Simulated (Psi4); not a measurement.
**Run report: C$_{2}$H$_{3}$F, single-point calculation**

C$_{2}$H$_{3}$F, SMILES C=CF, computed with r2SCAN/6-31G*, RKS (Psi4 1.11).

The geometry comes from this level: PBE0-D4/def2-TZVP.

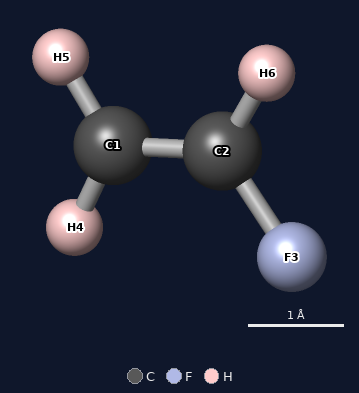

*The input geometry (ball-and-stick view, seen at an oblique angle; atoms are numbered from 1 in the order of the input).*

Bond lengths as drawn: C–C 1.32 Å, C–F 1.34 Å and C–H 1.08 Å.

Input (calc.py)
```python
import psi4

psi4.set_memory(1600000000)
psi4.set_num_threads(1)
psi4.set_output_file('c2h3f.out', False)

m = psi4.geometry("""
0 1
C     -0.536200     0.076400    -0.442800
C      0.490000    -0.016300     0.376600
F      0.966200    -1.192400     0.795500
H     -1.043900    -0.803300    -0.816600
H     -0.880200     1.054100    -0.749700
H      1.046100     0.817400     0.790700
symmetry c1
""")

psi4.set_options({
    'basis': '6-31G*',
    'scf_type': 'df',
})

E = psi4.energy("r2scan")
print(f'total energy {E:.8f} hartree = {E * 27.211386:.5f} eV')
```

Run on 1 thread of Intel Xeon @ 2.80GHz (Skylake/Cascade Lake), 24 GiB of memory available, shared host.

Launched with:
```bash
python calc.py
```

Log
```
Psi4 1.11 release

   => Loading Basis Set <=

    Name: 6-31G*
    Role: ORBITAL
    Keyword: BASIS

         ---------------------------------------------------------
                                   SCF
                              RKS Reference
                        1 Threads,   1525 MiB Core
         ---------------------------------------------------------

  ==> Geometry <==

    Molecular point group: c1
    Full point group: C1

    Geometry (in Angstrom), charge = 0, multiplicity = 1:

       Center              X                  Y                   Z               Mass
    ------------   -----------------  -----------------  -----------------  -----------------
         C           -0.903785752632     0.529574403579    -0.736946200306    12.000000000000
         C            0.122414247368     0.436874403579     0.082453799694    12.000000000000
         F            0.598614247368    -0.739225596421     0.501353799694    18.998403162730
         H           -1.411485752632    -0.350125596421    -1.110746200306     1.007825032230
         H           -1.247785752632     1.507274403579    -1.043846200306     1.007825032230
         H            0.678514247368     1.270574403579     0.496553799694     1.007825032230

  Running in c1 symmetry.

  Rotational constants: A =      2.20261  B =      0.35701  C =      0.30722 [cm^-1]
  Rotational constants: A =  66032.71614  B =  10702.89472  C =   9210.08123 [MHz]
  Nuclear repulsion =   67.793297819280994

  Charge       = 0
  Multiplicity = 1
  Electrons    = 24
  Nalpha       = 12
  Nbeta        = 12

  ==> Algorithm <==

  SCF Algorithm Type is DF.
  DIIS enabled.
  MOM disabled.
  Fractional occupation disabled.
  Guess Type is SAD.
  Energy threshold   = 1.00e-06
  Density threshold  = 1.00e-06
  Integral threshold = 1.00e-12

  ==> Primary Basis <==

  Basis Set: 6-31G*
    Blend: 6-31G*
    Number of shells: 24
    Number of basis functions: 51
    Number of Cartesian functions: 51
    Spherical Harmonics?: false
    Max angular momentum: 2

  ==> DFT Potential <==

   => LibXC <=

    Version 7.1.2

   => Composite Functional: R2SCAN <=

    r2SCAN Meta-GGA XC Functional  (0.1021/acs.jpclett.0c02405)

    Deriv               =              1
    GGA                 =           TRUE
    Meta                =           TRUE

    Exchange Hybrid     =          FALSE
    MP2 Hybrid          =          FALSE

   => Exchange Functionals <=

    1.0000   XC_MGGA_X_R2SCAN

   => Correlation Functionals <=

    1.0000   XC_MGGA_C_R2SCAN

   => LibXC Density Thresholds  <==

    XC_MGGA_C_R2SCAN:  1.00E-15
    XC_MGGA_X_R2SCAN:  1.00E-11

   => Molecular Quadrature <=

    Radial Scheme          =       TREUTLER
    Pruning Scheme         =           NONE
    Nuclear Scheme         =       TREUTLER

    Blocking Scheme        =         OCTREE
    BS radius alpha        =              1
    Pruning alpha          =              1
    Radial Points          =             75
    Spherical Points       =            302
    Total Points           =         129534
    Total Blocks           =           1041
    Max Points             =            256
    Max Functions          =             51
    Weights Tolerance      =       1.00E-15

   => Loading Basis Set <=

    Name: (6-31G* AUX)
    Role: JKFIT
    Keyword: DF_BASIS_SCF

  ==> Integral Setup <==

  DFHelper Memory: AOs need 0.008 GiB; user supplied 0.677 GiB.
  SCF_SUBTYPE=INCORE selected. In-core MEM_DF algorithm will be used.
  Using in-core AOs.

  ==> MemDFJK: Density-Fitted J/K Matrices <==

    J tasked:                   Yes
    K tasked:                    No
    wK tasked:                   No
    Memory [MiB]:               693
    Algorithm:                 Core
    Schwarz Cutoff:           1E-12
    Mask sparsity (%):       0.0769
    Fitting Condition:        1E-10

   => Auxiliary Basis Set <=

  Basis Set: (6-31G* AUX)
    Blend: CC-PVDZ-JKFIT
    Number of shells: 99
    Number of basis functions: 318
    Number of Cartesian functions: 318
    Spherical Harmonics?: false
    Max angular momentum: 3

  Cached 100.0% of DFT collocation blocks in 0.440 [GiB].

  Minimum eigenvalue in the overlap matrix is 4.4171442879E-03.
  Reciprocal condition number of the overlap matrix is 7.0583341675E-04.
    Using symmetric orthogonalization.

  ==> Pre-Iterations <==

  SCF Guess: Superposition of Atomic Densities via on-the-fly atomic UHF (no occupation information).

   -------------------------
    Irrep   Nso     Nmo
   -------------------------
     A         51      51
   -------------------------
    Total      51      51
   -------------------------

  ==> Iterations <==

                           Total Energy        Delta E     RMS |[F,P]|

   @DF-RKS iter SAD:  -177.32900547214231   -1.77329e+02   0.00000e+00
   @DF-RKS iter   1:  -177.54751783876458   -2.18512e-01   1.13940e-02 DIIS/ADIIS
   @DF-RKS iter   2:  -177.44046447218568    1.07053e-01   1.34561e-02 DIIS/ADIIS
   @DF-RKS iter   3:  -177.69851365022572   -2.58049e-01   4.19453e-03 DIIS/ADIIS
   @DF-RKS iter   4:  -177.72123113286187   -2.27175e-02   8.02230e-04 DIIS/ADIIS
   @DF-RKS iter   5:  -177.72207329710858   -8.42164e-04   1.36429e-04 DIIS/ADIIS
   @DF-RKS iter   6:  -177.72208764534733   -1.43482e-05   7.96113e-05 DIIS
   @DF-RKS iter   7:  -177.72209365506291   -6.00972e-06   9.85226e-06 DIIS
   @DF-RKS iter   8:  -177.72209377881509   -1.23752e-07   1.15512e-06 DIIS
   @DF-RKS iter   9:  -177.72209378075706   -1.94197e-09   1.32307e-07 DIIS
  Energy and wave function converged.

  ==> Post-Iterations <==

   Electrons on quadrature grid:
      Ntotal   =   24.0000007206 ; deviation = 7.206e-07

    Orbital Energies [Eh]
    ---------------------

    Doubly Occupied:

       1A    -24.510123     2A    -10.126456     3A    -10.041068
       4A     -1.178488     5A     -0.732332     6A     -0.569008
       7A     -0.487933     8A     -0.441599     9A     -0.410723
      10A     -0.372659    11A     -0.325299    12A     -0.233229

    Virtual:

      13A      0.000423    14A      0.106930    15A      0.132451
      16A      0.147215    17A      0.249866    18A      0.339401
      19A      0.501375    20A      0.540197    21A      0.575796
      22A      0.627598    23A      0.639614    24A      0.671418
      25A      0.868877    26A      0.879494    27A      0.946842
      28A      1.032782    29A      1.098474    30A      1.214060
      31A      1.254476    32A      1.392813    33A      1.398181
      34A      1.471233    35A      1.685742    36A      1.713376
      37A      1.835659    38A      1.844787    39A      1.903436
      40A      1.951279    41A      2.031765    42A      2.242046
      43A      2.312148    44A      2.349647    45A      2.578311
      46A      2.736184    47A      2.901328    48A      3.121440
      49A      4.188206    50A      4.325133    51A      4.487752

    Final Occupation by Irrep:
              A
    DOCC [    12 ]
    NA   [    12 ]
    NB   [    12 ]

  @DF-RKS Final Energy:  -177.72209378075706

   => Energetics <=

    Nuclear Repulsion Energy =             67.7932978192809941
    One-Electron Energy =                -377.6798337366014948
    Two-Electron Energy =                 154.4762608774522619
    DFT Exchange-Correlation Energy =     -22.3118187408888247
    Empirical Dispersion Energy =           0.0000000000000000
    VV10 Nonlocal Energy =                  0.0000000000000000
    Total Energy =                       -177.7220937807570635

Computation Completed

Properties will be evaluated at   0.000000,   0.000000,   0.000000 [a0]

Properties computed using the SCF density matrix

 Multipole Moments:

 ------------------------------------------------------------------------------------
     Multipole            Electronic (a.u.)      Nuclear  (a.u.)        Total (a.u.)
 ------------------------------------------------------------------------------------

 L = 1.  Multiply by 2.5417464519 to convert [e a0] to [Debye]
 Dipole X            :          2.3088028           -2.4216048           -0.1128020
 Dipole Y            :         -2.5425234            2.9732680            0.4307446
 Dipole Z            :          1.9229812           -2.0273148           -0.1043337
 Magnitude           :                                                    0.4573300

 ------------------------------------------------------------------------------------

	total time  =          6 seconds =       0.10 minutes
```

Standard output
```
total energy -177.72209378 hartree = -4836.06449 eV
```

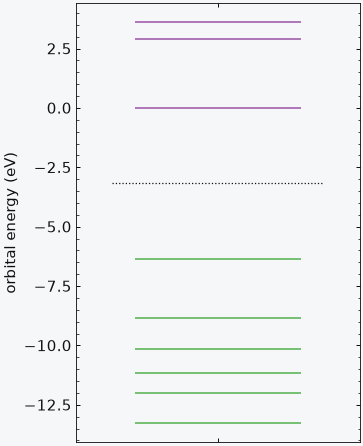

*Orbital energies near the frontier; the dotted line parts filled from empty levels, and levels within 0.02 eV of each other stand side by side.*

Highest filled −6.35 eV, lowest empty 0.01 eV, 6.36 eV apart.

Results in brief

| quantity | value |
| --- | --- |
| outcome | converged |
| total energy | −177.722094 hartree |
| basis functions | 51 |
| HOMO | −6.35 eV |
| LUMO | 0.01 eV |
| dipole moment | 1.16 D |
| wall time | 7.2 s |
| peak memory | 0.66 GiB |
